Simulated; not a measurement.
# Layer-resolved density of states of SrTiO₃ (001), SrO faces, 6 units

The density of states of SrTiO₃ (001), SrO faces, 6 units, projected onto the atoms of each layer (PBE, 8 × 8 k-points in the plane). Symbols along the top name the layers, the dashed line is the valence edge. The brightest or darkest 1 % of values share one colour.

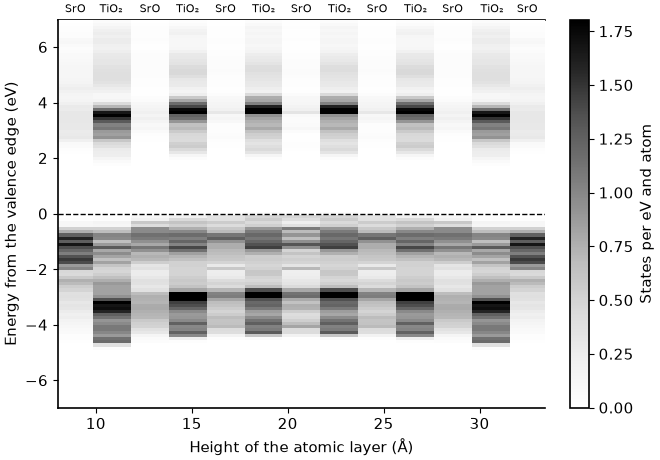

On this mesh of k-points the gap is 1.65 eV, and no layer has states in it. In the top 1 eV of the valence band the TiO₂ layers at 18.7 and 22.7 Å have the most states per atom (0.76 per eV), in the lowest 1 eV of the conduction band the TiO₂ layers at 10.8, 14.8, 26.7 and 30.6 Å (0.25).

Unless a measurement is named, the values are calculated.

Cost of the run (SCF and DOS, PBE, Sr7Ti6O19, 32 atoms, k-mesh 8×8×1, cutoff 420 eV): 33 s of wall time on 16 threads of Arm Neoverse V1, shared host.
